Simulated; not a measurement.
# Ti2BeO3: one candidate structure, part 2 of 3

Where does Ti2BeO3 go from the start given, ScCo3B2 type (P6/mmm, No. 191)?

DFT PBE, scalar-relativistic, plane waves, PAW. Earlier steps stand in the parts before.

### 3 Rough relaxation on the coarse mesh

The input, input.yaml:

```yaml
crystal:
  lattice:
    - [4.7977086612, 0.0, 0.0]
    - [-2.3988543306, 4.1549375805, 0.0]
    - [0.0, 0.0, 2.9214105965]
  atoms:
    - { symbol: Ti, position: [0.3333333333, 0.6666666667, 0.0] }
    - { symbol: Ti, position: [0.6666666667, 0.3333333333, 0.0] }
    - { symbol: Be, position: [0.0, 0.0, 0.0] }
    - { symbol: O, position: [0.5, 0.0, 0.5] }
    - { symbol: O, position: [0.5, 0.5, 0.5] }
    - { symbol: O, position: [0.0, 0.5, 0.5] }
basis:
  ecutwfc: 420
kpoints:
  mp_grid: { grid: [6, 6, 6] }
hamiltonian:
  xc: pbe
scf:
  occupations: { method: gaussian, width: 0.1 }
  lower_state_search: "off"
output:
  forces: true
  stress: true
  eigenvalues: true
relax:
  adjacent_minimum: "off"
  f_tol: 0.04
  max_steps: 70
  cell: { stress_tol: 0.4 }
```

The run is started by

```console
dft run input.yaml --threads 1 --pin off --max-ram 2560MiB --backend cpu --events-out ev --progress --plain --runs-dir out
```

The program printed:

```text
Warning: RAYON_NUM_THREADS=1 ignored (pool sized by the plan → 1); use --threads N
Engine: dft, aarch64-unknown-linux-gnu
Pseudopotentials: kind: paw
Pseudopotential: Ti, paw, valence charge 12, recommended cutoff 420 eV (normal), Ti.paw
Pseudopotential: Be, paw, valence charge 2, recommended cutoff 420 eV (normal), Be.paw
Pseudopotential: O, paw, valence charge 6, recommended cutoff 420 eV (normal), O.paw
Functional definition: PBE
  parameter kappa = 0.804
  parameter beta = 0.06672455060314922
  exchange = pbe_x(kappa = kappa, mu = beta*pi^2/3)
  correlation = pbe_c(beta = beta)
Crystal: 6 atoms, lattice volume = 58.236 Å³
Basis set: ecut = 420 eV, 1125 PW (Γ), exchange–correlation on 72×72×40 points (8 copies of the dense FFT grid, shifted against one another)
Bands: 28, of which v1, the nominal top of the filled ones, is band 22 counted from 1 (21 counted from 0)
Symmetry: 24 space group operations
Space group: P6/mmm (ITA 191), of the structure as read, at distance tolerance 3.9e-5 Å
k-points: 28 of 216
Non-local potential: Ti, projectors of the file, l = 0: 3, l = 1: 2, l = 2: 3, l = 3: 1
Non-local potential: Be, projectors of the file, l = 0: 2, l = 1: 2, l = 2: 1
Non-local potential: O, projectors of the file, l = 0: 2, l = 1: 2, l = 2: 1
PAW form: soft (Blöchl's): semilocal exchange-correlation on the pseudo side does not see the compensation charge
PAW one-centre angular grid: Ti, 590 points (default); XC on 64 Gauss nodes
PAW one-centre angular grid: Be, 110 points (default); XC on 64 Gauss nodes
PAW one-centre angular grid: O, 110 points (default); XC on 64 Gauss nodes
Initial density: superposition of atomic densities (neutral atoms: chi_scale 0, normalization atom), corrected by the library's trained network
Initial wavefunctions: pseudopotential atomic-orbital guess
Functional: x = pbe(κ = 0.804, μ = 0.2195149727645171), c = pbe(β = 0.06672455060314922)
SCF iter   1: F=—  HF=-6796.984816 eV  |F-HF|=—  |Δ(HF+E_count)|=         —  Δρ=2.30e-2  dr2=3.70e-1  ethr=1.77e-3  ⟨swp⟩=5.1  Hψ=3319  notcnv=0
preconditioner: auto → none  [metal: Δε(μ)=0.044 eV  Ē_g=9.976 eV  σ=0.100 eV  W_gap=0.24  n_scr=8 (ndim 8)  ℏωp=25.7 eV  f_vac=0.000  D(μ)=2.24/eV (n_scr^D=26)  sad-step TF]
SCF iter   2: F=—  HF=-6796.946389 eV  |F-HF|=—  |Δ(HF+E_count)|=   3.84e-2  Δρ=1.30e-2  dr2=1.35e-1  ethr=8.42e-4  ⟨swp⟩=2.0  Hψ=1130  notcnv=0  defer=34
SCF iter   3: F=—  HF=-6796.926084 eV  |F-HF|=—  |Δ(HF+E_count)|=   2.03e-2  Δρ=2.40e-3  dr2=5.72e-3  ethr=3.08e-4  ⟨swp⟩=2.0  Hψ=1164  notcnv=0  defer=34
SCF iter   4: F=—  HF=-6796.924973 eV  |F-HF|=—  |Δ(HF+E_count)|=   1.11e-3  Δρ=6.97e-4  dr2=1.57e-4  ethr=1.30e-5  ⟨swp⟩=2.0  Hψ=1062  notcnv=0  defer=34
SCF iter   5: F=—  HF=-6796.924970 eV  |F-HF|=—  |Δ(HF+E_count)|=   2.32e-6  Δρ=9.69e-5  dr2=5.05e-6  ethr=3.56e-7  ⟨swp⟩=2.0  Hψ=1119  notcnv=0  defer=34
SCF iter   6: F=—  HF=-6796.924974 eV  |F-HF|=—  |Δ(HF+E_count)|=   3.48e-6  Δρ=1.16e-5  dr2=4.24e-8  ethr=2.27e-10  ⟨swp⟩=7.2  Hψ=3685  notcnv=0
SCF iter   7: F=-6796.924974 eV  HF=-6796.924974 eV  |F-HF|=8.91e-11  |Δ(HF+E_count)|=   1.36e-8  Δρ=1.28e-6  dr2=7.58e-10  ethr=9.63e-11  ⟨swp⟩=2.1  Hψ=2511  notcnv=0
SCF 1 converged in 7 iterations: F = -6796.924974 eV  dr2 = 7.58e-10
relax step   1: F+E_penalty+E_count = -6796.92497381 eV  Δ(F+E_penalty+E_count) = +0.000e0 eV  max|allowed force component| = 7.903e-18 eV/Å  Δτ_max = 0.0000 Å  P = +17.587 GPa  Ω = 58.236 Å³  (7 SCF iters, dr2 threshold 1.00e-7 eV, accepted)
Crystal: 6 atoms, lattice volume = 62.410 Å³
Basis set: ecut = 420 eV, 1251 PW (Γ), exchange–correlation on 72×72×40 points (8 copies of the dense FFT grid, shifted against one another)
Initial density: handed on by an earlier stage of this run
Initial wavefunctions: those handed on with the density
iter 1 solved again at ethr=4.62e-4 eV; its pass at ethr=3.10e-3 eV (dr2=2.03e-1 eV) is discarded
SCF iter   1: F=—  HF=-6797.590566 eV  |F-HF|=—  |Δ(HF+E_count)|=         —  Δρ=1.38e-2  dr2=2.05e-1  ethr=4.62e-4  ⟨swp⟩=1.0  Hψ=4350  notcnv=0
preconditioner: auto → Kerker (q_TF=auto, 2.574 Å⁻¹)  [metal: Δε(μ)=0.028 eV  Ē_g=9.612 eV  σ=0.100 eV  W_gap=0.16  n_scr=14 (ndim 8)  ℏωp=24.9 eV  f_vac=0.000  D(μ)=3.76/eV (n_scr^D=32)]
SCF iter   2: F=—  HF=-6797.565245 eV  |F-HF|=—  |Δ(HF+E_count)|=   2.53e-2  Δρ=8.05e-3  dr2=7.82e-2  ethr=4.62e-4  ⟨swp⟩=2.0  Hψ=968  notcnv=0
SCF iter   3: F=—  HF=-6797.549343 eV  |F-HF|=—  |Δ(HF+E_count)|=   1.59e-2  Δρ=2.07e-3  dr2=4.79e-3  ethr=1.78e-4  ⟨swp⟩=2.0  Hψ=837  notcnv=0
SCF iter   4: F=—  HF=-6797.548627 eV  |F-HF|=—  |Δ(HF+E_count)|=   7.16e-4  Δρ=7.54e-4  dr2=3.60e-4  ethr=1.09e-5  ⟨swp⟩=2.0  Hψ=975  notcnv=0
SCF iter   5: F=—  HF=-6797.548578 eV  |F-HF|=—  |Δ(HF+E_count)|=   4.88e-5  Δρ=2.03e-4  dr2=2.17e-5  ethr=8.18e-7  ⟨swp⟩=2.1  Hψ=1076  notcnv=0
SCF iter   6: F=—  HF=-6797.548585 eV  |F-HF|=—  |Δ(HF+E_count)|=   6.98e-6  Δρ=6.09e-5  dr2=2.79e-6  ethr=4.93e-8  ⟨swp⟩=2.6  Hψ=1287  notcnv=0
SCF iter   7: F=-6797.548585 eV  HF=-6797.548585 eV  |F-HF|=6.15e-8  |Δ(HF+E_count)|=   1.82e-8  Δρ=1.95e-5  dr2=1.86e-7  ethr=1.36e-9  ⟨swp⟩=5.8  Hψ=3439  notcnv=0
SCF 2 converged in 7 iterations: F = -6797.548585 eV  dr2 = 1.86e-7
relax step   2: F+E_penalty+E_count = -6797.54858506 eV  Δ(F+E_penalty+E_count) = -6.236e-1 eV  max|allowed force component| = 5.089e-17 eV/Å  Δτ_max = 0.0000 Å  P = +5.095 GPa  Ω = 62.410 Å³  energy of the carried Pulay correction = -1.658e-2 eV  (7 SCF iters, dr2 threshold 6.00e-7 eV, accepted)
Crystal: 6 atoms, lattice volume = 64.922 Å³
Basis set: ecut = 420 eV, 1275 PW (Γ), exchange–correlation on 72×72×40 points (8 copies of the dense FFT grid, shifted against one another)
iter 1 solved again at ethr=2.66e-4 eV; its pass at ethr=3.10e-3 eV (dr2=1.17e-1 eV) is discarded
SCF iter   1: F=—  HF=-6797.780805 eV  |F-HF|=—  |Δ(HF+E_count)|=         —  Δρ=1.23e-2  dr2=1.18e-1  ethr=2.66e-4  ⟨swp⟩=1.1  Hψ=4323  notcnv=0
preconditioner: auto → Kerker (q_TF=auto, 2.557 Å⁻¹)  [metal: Δε(μ)=0.023 eV  Ē_g=9.507 eV  σ=0.100 eV  W_gap=0.13  n_scr=14 (ndim 8)  ℏωp=24.4 eV  f_vac=0.000  D(μ)=4.12/eV (n_scr^D=44)]
SCF iter   2: F=—  HF=-6797.761799 eV  |F-HF|=—  |Δ(HF+E_count)|=   1.90e-2  Δρ=6.95e-3  dr2=4.26e-2  ethr=2.66e-4  ⟨swp⟩=1.0  Hψ=784  notcnv=0
SCF iter   3: F=—  HF=-6797.751757 eV  |F-HF|=—  |Δ(HF+E_count)|=   1.00e-2  Δρ=1.60e-3  dr2=2.73e-3  ethr=9.69e-5  ⟨swp⟩=1.6  Hψ=811  notcnv=0
SCF iter   4: F=—  HF=-6797.751315 eV  |F-HF|=—  |Δ(HF+E_count)|=   4.42e-4  Δρ=4.07e-4  dr2=9.79e-5  ethr=6.21e-6  ⟨swp⟩=2.1  Hψ=922  notcnv=0
SCF iter   5: F=—  HF=-6797.751288 eV  |F-HF|=—  |Δ(HF+E_count)|=   2.66e-5  Δρ=1.35e-4  dr2=9.34e-6  ethr=2.22e-7  ⟨swp⟩=2.6  Hψ=1286  notcnv=0
SCF iter   6: F=—  HF=-6797.751291 eV  |F-HF|=—  |Δ(HF+E_count)|=   2.77e-6  Δρ=3.84e-5  dr2=1.08e-6  ethr=2.12e-8  ⟨swp⟩=2.0  Hψ=1077  notcnv=0
SCF iter   7: F=-6797.751291 eV  HF=-6797.751291 eV  |F-HF|=1.50e-8  |Δ(HF+E_count)|=   9.46e-8  Δρ=1.31e-5  dr2=9.24e-8  ethr=1.36e-9  ⟨swp⟩=5.7  Hψ=3273  notcnv=0
SCF 3 converged in 7 iterations: F = -6797.751291 eV  dr2 = 9.24e-8
relax step   3: F+E_penalty+E_count = -6797.75129102 eV  Δ(F+E_penalty+E_count) = -2.027e-1 eV  max|allowed force component| = 7.401e-17 eV/Å  Δτ_max = 0.0000 Å  P = -0.085 GPa  Ω = 64.922 Å³  energy of the carried Pulay correction = -2.645e-2 eV  (7 SCF iters, dr2 threshold 6.00e-7 eV, accepted)
[... from here on, the SCF cycles and remarks between the steps are left out ...]
relax step   4: F+E_penalty+E_count = -6797.76486322 eV  Δ(F+E_penalty+E_count) = -1.357e-2 eV  max|allowed force component| = 9.252e-17 eV/Å  Δτ_max = 0.0000 Å  P = -0.910 GPa  Ω = 65.559 Å³  energy of the carried Pulay correction = -2.918e-2 eV  (6 SCF iters, dr2 threshold 6.00e-7 eV, accepted)
relax step   5: F+E_penalty+E_count = -6797.76925009 eV  Δ(F+E_penalty+E_count) = -4.387e-3 eV  max|allowed force component| = 8.172e-17 eV/Å  Δτ_max = 0.0000 Å  P = -0.238 GPa  Ω = 65.245 Å³  energy of the carried Pulay correction = -2.795e-2 eV  (6 SCF iters, dr2 threshold 6.00e-7 eV, accepted)
relax step   6: F+E_penalty+E_count = -6797.76944037 eV  Δ(F+E_penalty+E_count) = -1.903e-4 eV  max|allowed force component| = 9.869e-17 eV/Å  Δτ_max = 0.0000 Å  P = -0.092 GPa  Ω = 65.208 Å³  energy of the carried Pulay correction = -2.784e-2 eV  (6 SCF iters, dr2 threshold 5.05e-7 eV, accepted)
relax step   7: F+E_penalty+E_count = -6797.88855428 eV  Δ(F+E_penalty+E_count) = -1.191e-1 eV  max|allowed force component| = 5.551e-17 eV/Å  Δτ_max = 0.0000 Å  P = +2.383 GPa  Ω = 65.208 Å³  stress off target by 3.40e0 GPa  SCF on the basis re-selected at this cell (its energy is not comparable with the rows above)  (6 SCF iters)
relax step   8: F+E_penalty+E_count = -6797.90036786 eV  Δ(F+E_penalty+E_count) = -1.181e-2 eV  max|allowed force component| = 8.172e-17 eV/Å  Δτ_max = 0.0000 Å  P = +0.537 GPa  Ω = 66.119 Å³  energy of the carried Pulay correction = -3.596e-3 eV  (6 SCF iters, dr2 threshold 6.00e-7 eV, accepted)
relax step   9: F+E_penalty+E_count = -6797.90137720 eV  Δ(F+E_penalty+E_count) = -1.009e-3 eV  max|allowed force component| = 3.701e-17 eV/Å  Δτ_max = 0.0000 Å  P = +0.084 GPa  Ω = 66.408 Å³  energy of the carried Pulay correction = -4.845e-3 eV  (6 SCF iters, dr2 threshold 6.00e-7 eV, accepted)
relax step  10: F+E_penalty+E_count = -6797.90259552 eV  Δ(F+E_penalty+E_count) = -1.218e-3 eV  max|allowed force component| = 6.014e-17 eV/Å  Δτ_max = 0.0000 Å  P = -0.201 GPa  Ω = 66.799 Å³  energy of the carried Pulay correction = -6.672e-3 eV  (6 SCF iters, dr2 threshold 6.00e-7 eV, accepted)
relax step  11: F+E_penalty+E_count = -6797.90091034 eV  Δ(F+E_penalty+E_count) = +1.685e-3 eV  max|allowed force component| = 3.701e-17 eV/Å  Δτ_max = 0.0000 Å  P = -0.171 GPa  Ω = 67.121 Å³  energy of the carried Pulay correction = -8.317e-3 eV  (6 SCF iters, dr2 threshold 6.00e-7 eV, rejected (line search))
relax step  12: F+E_penalty+E_count = -6797.90280430 eV  Δ(F+E_penalty+E_count) = -2.088e-4 eV  max|allowed force component| = 1.850e-17 eV/Å  Δτ_max = 0.0000 Å  P = -0.087 GPa  Ω = 66.919 Å³  energy of the carried Pulay correction = -7.301e-3 eV  (7 SCF iters, accepted)
Basis set: ecut = 420 eV, 1287 PW (Γ), exchange–correlation on 72×72×36 points (8 copies of the dense FFT grid, shifted against one another)
iter 1 solved again at ethr=2.13e-7 eV; its pass at ethr=3.10e-3 eV (dr2=9.36e-5 eV) is discarded
SCF iter   1: F=—  HF=-6797.912145 eV  |F-HF|=—  |Δ(HF+E_count)|=         —  Δρ=3.93e-4  dr2=1.35e-5  ethr=2.13e-7  ⟨swp⟩=2.9  Hψ=5049  notcnv=0
preconditioner: auto → Kerker (q_TF=auto, 2.544 Å⁻¹)  [metal: Δε(μ)=0.029 eV  Ē_g=9.487 eV  σ=0.100 eV  W_gap=0.16  n_scr=14 (ndim 8)  ℏωp=24.0 eV  f_vac=0.000  D(μ)=4.77/eV (n_scr^D=68)]
SCF iter   2: F=—  HF=-6797.912254 eV  |F-HF|=—  |Δ(HF+E_count)|=   1.10e-4  Δρ=1.95e-4  dr2=2.72e-6  ethr=3.06e-8  ⟨swp⟩=2.1  Hψ=1053  notcnv=0
SCF iter   3: F=—  HF=-6797.912290 eV  |F-HF|=—  |Δ(HF+E_count)|=   3.54e-5  Δρ=3.70e-5  dr2=1.26e-7  ethr=6.18e-9  ⟨swp⟩=2.0  Hψ=1140  notcnv=0
iter 4 did not close the SCF: its close was put off for the readings that it lacked (scf_convergence_deferred on its scf_iter line)
SCF iter   4: F=-6797.912291 eV  HF=-6797.912291 eV  |F-HF|=1.84e-9  |Δ(HF+E_count)|=   9.08e-7  Δρ=2.27e-6  dr2=2.70e-9  ethr=2.87e-10  ⟨swp⟩=2.0  Hψ=1170  notcnv=0
iter 5 did not close the SCF: its close was put off for the readings that it lacked (scf_convergence_deferred on its scf_iter line)
SCF iter   5: F=-6797.912291 eV  HF=-6797.912291 eV  |F-HF|=2.36e-11  |Δ(HF+E_count)|=   2.92e-9  Δρ=5.04e-7  dr2=1.19e-10  ethr=6.13e-12  ⟨swp⟩=2.6  Hψ=1242  notcnv=0
SCF iter   6: F=-6797.912291 eV  HF=-6797.912291 eV  |F-HF|=3.64e-12  |Δ(HF+E_count)|=  2.73e-12  Δρ=1.35e-7  dr2=1.53e-11  ethr=1.00e-12  ⟨swp⟩=2.0  Hψ=2223  notcnv=0
SCF 13 converged in 6 iterations: F = -6797.912291 eV  dr2 = 1.53e-11
relax step  13: F+E_penalty+E_count = -6797.91229079 eV  Δ(F+E_penalty+E_count) = -9.486e-3 eV  max|allowed force component| = 4.395e-17 eV/Å  Δτ_max = 0.0000 Å  P = -0.017 GPa  Ω = 66.919 Å³  stress off target by 3.11e-1 GPa  SCF on the basis re-selected at this cell (its energy is not comparable with the rows above)  (6 SCF iters)
basis re-selected at this cell: Δ(F+E_penalty+E_count) = -9.486e-3 eV, ΔP = +0.070 GPa vs the last step (what re-selecting the basis moved, of the pressure what is left beyond the Pulay correction that the steps carried, after the strain that the cell walked since its last selection, with what the two solves' SCF thresholds leave and, on support functions, any second-order correction that the steps lacked; it is no measure of the basis error at this ecutwfc). The dense FFT grid was sized anew with the basis: this SCF ran on 36×36×18 points, the steps before it on 36×36×20, so part of this shift can come from that change (see relax.cell in the input reference). This SCF's stress stands 3.11e-1 GPa from its target on what of the cell is left free (relax.cell.stress_tol is 4.00e-1 GPa) and its largest allowed force component is 4.39e-17 eV/Å (relax.f_tol is 4.00e-2 eV/Å): within both
SCF converged after 6 iterations
Free energy (F): -6797.912291 eV
Harris-Foulkes:  -6797.912291 eV  (|F-HF|=3.64e-12)
Internal energy: -6797.888422 eV  (E = F + TS)
E sigma→0 (E₀):  -6797.900357 eV
Entropy (-TS):   -0.023868 eV (-3.978 meV/atom)
Fermi energy:    11.370740 eV
--- Per-component energies (eV) ---
  E_band       = -390.145118
  E_kinetic    = 1087.164075
  E_local      = -3694.564836  (includes V_loc(G=0)·N_el)
  E_nonlocal   = 162.660615
  E_hartree    = 1524.068406
  E_xc         = -435.254270
  E_vxc        = -546.445908  (∫ρ·V_xc dr)
  E_paw        = -2627.168593  (= ΣΔE_a)
  E_vpaw       = -447.103674  (= ΣTr[D̂ρ^β])
  E_aug_tail   = 0.007657  (compensation charges beyond the density's cutoff)
  E_ewald      = -2814.801476
  E_smearing   = -0.023868  (= −TS)
  E_closure    = -0.000000  (closes the sum)
  Σ components = -6797.912291   (vs F -6797.912291, Δ=0.00e0)
--- Forces (eV/Å), atoms counted from 1 ---
  atom   1  Ti    -0.00000000    -0.00000000     0.00000000
  atom   2  Ti    -0.00000000     0.00000000     0.00000000
  atom   3  Be    -0.00000000    -0.00000000     0.00000000
  atom   4  O      0.00000000    -0.00000000     0.00000000
  atom   5  O     -0.00000000     0.00000000     0.00000000
  atom   6  O      0.00000000     0.00000000     0.00000000
  max |Σ_I F_I| component: 1.85e-17 eV/Å
--- Stress (GPa, compression-positive) ---
        0.130642       0.000000       0.000000
        0.000000       0.130642       0.000000
        0.000000       0.000000      -0.311240
  P = ⅓ Tr σ = -0.0167 GPa (-0.167 kbar)
--- Band table (eV; the first three rows and the last of 28) ---
  k-point 0: bands = ["-47.2588", "-47.2228", "-23.7337", "-23.7337", "-23.4935", "-23.4935", "-23.0241", "-22.9738", "-9.7350", "-8.4112", "-8.4112", "2.2945", "4.2466", "4.2466", "5.8785", "5.8785", "6.3957", "6.3957", "7.0140", "7.2544", "7.5095", "9.4376", "11.4306", "11.4306", "11.8820", "12.3190", "12.3190", "13.1441"]
  k-point 1: bands = ["-47.2296", "-47.1946", "-23.6855", "-23.6855", "-23.4631", "-23.4631", "-23.2732", "-23.1914", "-9.3894", "-8.4405", "-8.4405", "2.8961", "4.3353", "4.3353", "5.3211", "5.3211", "5.5987", "6.0337", "6.0337", "7.6377", "8.1340", "10.3044", "11.9191", "11.9191", "12.2169", "12.6274", "12.6274", "13.0581"]
  k-point 2: bands = ["-47.1707", "-47.1377", "-23.7461", "-23.6107", "-23.5873", "-23.5873", "-23.4018", "-23.4018", "-8.6671", "-8.5080", "-8.5080", "3.7946", "3.9667", "3.9667", "4.1360", "4.4578", "4.4578", "6.3519", "6.3519", "7.9073", "9.5040", "11.3421", "11.3421", "12.2365", "12.6435", "12.6435", "13.0029", "13.0245"]
  k-point 27: bands = ["-47.1249", "-47.1249", "-23.8929", "-23.8929", "-23.5504", "-23.4545", "-23.4545", "-23.3575", "-8.5617", "-8.4115", "-8.4115", "3.5806", "3.5806", "4.0842", "4.3276", "4.3439", "4.3439", "5.5733", "7.1830", "7.1830", "9.8979", "11.3618", "11.3618", "11.9374", "12.1518", "13.4272", "13.4816", "13.4816"]
--- Relaxed structure (11 steps of the walk, 10 accepted, 2 SCFs on fresh bases) ---
  F+E_penalty+E_count = -6797.91229079 eV   max|allowed force component| = 4.395e-17 eV/Å   (the final SCF, on the basis selected at the relaxed cell)
  cell:  # Å, volume = 66.9187 Å³
    - [5.382417325549736, -5.959603607471056e-35, 0.0]
    - [-2.691208662774868, 4.661310137695567, 0.0]
    - [0.0, 0.0, 2.667239596452478]
  atoms:
    - { symbol: Ti, position: [0.3333333333333333, 0.6666666666666667, 0.0] }
    - { symbol: Ti, position: [0.6666666666666667, 0.3333333333333333, 0.0] }
    - { symbol: Be, position: [1.1447069962101807e-34, 1.1211986086716407e-34, 0.0] }
    - { symbol: O, position: [0.5, -7.624874801481285e-36, 0.5] }
    - { symbol: O, position: [0.5, 0.5, 0.5] }
    - { symbol: O, position: [0.0, 0.5, 0.5] }
```

Wall time 43 s (1 thread of Arm Neoverse V2, shared host); peak memory 0.36 GiB.

The steps of the relaxation:

```csv
step,E - E(step 1) (eV/cell),largest force component (eV/Å),pressure (GPa),volume (Å³)
1,0.0000,0.0000,17.59,58.24
2,-0.6236,0.0000,5.09,62.41
3,-0.8263,0.0000,-0.09,64.92
4,-0.8399,0.0000,-0.91,65.56
5,-0.8443,0.0000,-0.24,65.25
6,-0.8445,0.0000,-0.09,65.21
7,-0.9636,0.0000,2.38,65.21
8,-0.9754,0.0000,0.54,66.12
9,-0.9764,0.0000,0.08,66.41
10,-0.9776,0.0000,-0.20,66.80
11,-0.9759,0.0000,-0.17,67.12
12,-0.9778,0.0000,-0.09,66.92
13,-0.9873,0.0000,-0.02,66.92
```

Step 1 is the start. Steps 7, 13 each repeat the geometry before them on a plane-wave basis chosen anew, so the energy can jump there without any move. Step 11 was tried and not accepted.

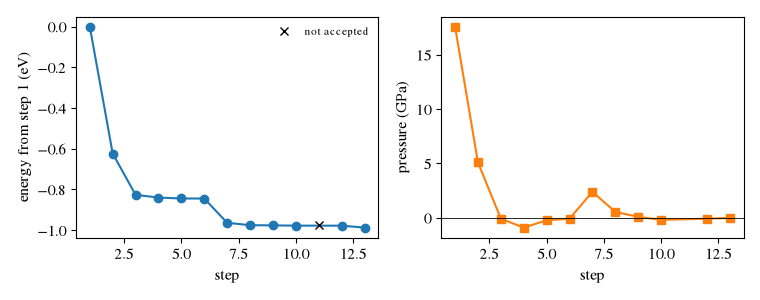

Energy and pressure along the relaxation.

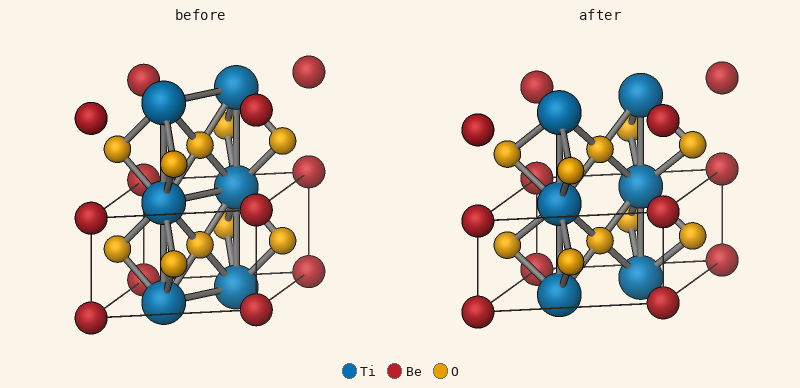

The structure before (left) and after (right) the relaxation, drawn at the same scale.

|  | before | after | change |
| --- | --- | --- | --- |
| a (Å) | 4.798 | 5.382 | +12.2 % |
| b (Å) | 4.798 | 5.382 | +12.2 % |
| c (Å) | 2.921 | 2.667 | -8.7 % |
| volume (Å³/atom) | 9.71 | 11.15 | +14.9 % |
| shortest distance (Å) | 2.013 | 2.048 | +1.7 % |
| space group (0.01 Å) | P6/mmm | P6/mmm | same |

Forces and stress were held to the start's 24 operations: a distortion of lower symmetry was not tested.

[end of part 2 of 3]
